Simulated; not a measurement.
# Single-point calculation of CuI₂ (part 1 of 3)

System: CuI₂ (Fm-3m, 3 atoms in the cell).
Method: DFT r2SCAN+U, scalar-relativistic, plane waves, PAW, Ueff = 3 eV on Cu atom 1 d, spin-polarised.

The structure was built on a prototype by a generator; it need not be a known phase. It belongs to a series of runs on one base structure; here: random orbitals: random, high filling.

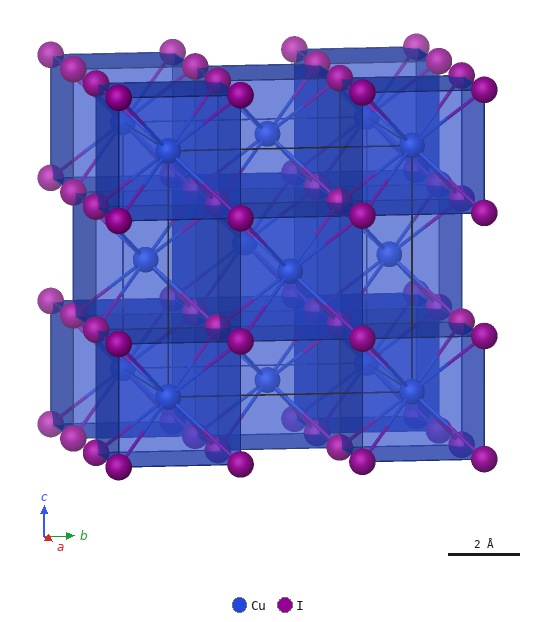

Figure 1. The input geometry (polyhedral view of the cell 4 times as large as that of the calculation, set on its symmetry axes, seen slightly off an axis; polyhedra are completed across the faces of the cell). An atom can appear more than once, as a periodic image.

Input file
```yaml
crystal:
  lattice:
    - [0.0, 3.51125506, 3.51125506]
    - [3.51125506, 0.0, 3.51125506]
    - [3.51125506, 3.51125506, 0.0]
  atoms:
    - { symbol: Cu, position: [0.0, 0.0, 0.0], spin: 1.0 }
    - { symbol: I, position: [0.25, 0.25, 0.25] }
    - { symbol: I, position: [0.75, 0.75, 0.75] }
basis:
  ecutwfc: 500
  ecutrho_ratio: 4
kpoints:
  mp_grid: { grid: [5, 5, 5] }
hamiltonian:
  xc: r2scan
  hubbard:
    sites:
      - { site: 0, l: d, u_eff: 3.0, starting_ns: [{ spin: up, occupation_matrix: s0up }, { spin: down, occupation_matrix: s0down }] }
    double_counting: amf
    occupation_matrices:
      s0up:
        matrix:
          - [0.97, 0.0, 0.0, 0.0, 0.0]
          - [0.0, 0.97, 0.0, 0.0, 0.0]
          - [0.0, 0.0, 0.97, 0.0, 0.0]
          - [0.0, 0.0, 0.0, 0.97, 0.0]
          - [0.0, 0.0, 0.0, 0.0, 0.97]
      s0down:
        matrix:
          - [0.95127, 0.11105, 0.04549, -0.05084, 0.02141]
          - [0.11105, 0.31166, -0.26968, 0.30141, -0.12691]
          - [0.04549, -0.26968, 0.85953, 0.12347, -0.05199]
          - [-0.05084, 0.30141, 0.12347, 0.83201, 0.0581]
          - [0.02141, -0.12691, -0.05199, 0.0581, 0.94554]
    ns_hold: { iters: 5 }
scf:
  occupations: { method: gaussian, width: 0.05 }
  lower_state_search: "off"
  max_iter: 150
output:
  forces: true
  stress: true
  eigenvalues: true
  populations: true
  hubbard: { sites: [{ site: 0, l: d }] }
  write_density: true
  write_potential: true
  elf: true
  volumetric_format: npy
magnetization:
  spin_polarized: true
```

Run on 4 threads of Arm Neoverse N1, 16 GiB of memory available, shared host.

Command:
```bash
dft run input.yaml --threads 4 --pin off --max-ram 6144MiB --backend cpu --events-out ev --progress --plain --runs-dir out
```

The program's output
```
Warning: crystal.symmetry: narrowed to the stabiliser of the occupation matrices — unitary ops 48 → 2; lowered by the specified shell (site 0, l: d); largest admitted image defect 4.4e-16, smallest excluded 1.4e-1 — at a splitting's scale: the group the occupation matrices' own texture admits
Cu: projections on atomic orbitals take those of the free atom [Ne] 3s2 3p6 3d10 4s1, of charge +0.00 (hamiltonian.pseudopotentials.projection_atoms); the dataset's partial waves leave at most 2.0e-6 of an orbital's norm unspanned inside its sphere
I: projections on atomic orbitals take those of the free atom [Kr] 4d10 5s2 5p5, of charge +0.00 (hamiltonian.pseudopotentials.projection_atoms); the dataset's partial waves leave at most 9.4e-6 of an orbital's norm unspanned inside its sphere
Engine: dft, aarch64-unknown-linux-gnu
Pseudopotentials: kind: paw
Pseudopotential: Cu, paw, valence charge 19, recommended cutoff 500 eV (meta_gga), Cu.paw
Pseudopotential: I, paw, valence charge 17, recommended cutoff 500 eV (meta_gga), I.paw
Functional definition: r2SCAN
  parameter k0 = 0.174
  parameter k1 = 0.065
  parameter a1 = 4.9479
  exchange = r2scan_x(k0 = k0, k1 = k1, a1 = a1)
  correlation = r2scan_c
Crystal: 3 atoms, lattice volume = 86.580 Å³
Basis set: ecut = 500 eV, 2133 PW (Γ), exchange–correlation on 160×160×160 points (64 copies of the dense FFT grid, shifted against one another)
Bands: 33, of which v1, the nominal top of the filled ones, is band 27 counted from 1 (26 counted from 0)
Symmetry: 2 space group operations
k-points: 63 of 125
Non-local potential: Cu, projectors of the file, l = 0: 3, l = 1: 2, l = 2: 3, l = 3: 1
Non-local potential: I, projectors of the file, l = 0: 2, l = 1: 2, l = 2: 2, l = 3: 2
PAW form: soft (Blöchl's): semilocal exchange-correlation on the pseudo side does not see the compensation charge
PAW frozen core: Cu, regenerated for the run's functional (the file was generated under x = pbe(κ = 0.804, μ = 0.2195149727645171), c = pbe(β = 0.06672455060314922))
PAW frozen core: I, regenerated for the run's functional (the file was generated under x = pbe(κ = 0.804, μ = 0.2195149727645171), c = pbe(β = 0.06672455060314922))
PAW one-centre angular grid: Cu, 590 points (default); XC on 160 Gauss nodes
PAW one-centre angular grid: I, 590 points (default); XC on 160 Gauss nodes
Initial density: superposition of atomic densities (chi_scale 0.1, normalization cell, long waves kept (reshape's long-wave potential 0.00 eV rms))
Starting moments: Σ|m| = 1 μB on 1 of 3 sites
Initial wavefunctions: pseudopotential atomic-orbital guess
Functional: x = r2scan, c = r2scan; τ floored in thin density (d = 2e-4 eV/Å³)
iter 1 solved again at ethr=1.71e-3 eV; its pass at ethr=3.10e-3 eV (dr2=9.05e-1 eV) is discarded
```

Timing: the run behind this (3 atoms in its input) needed 1.7 min of wall time on 4 threads of Arm Neoverse N1. The machine was shared with other jobs. The program was a development build.
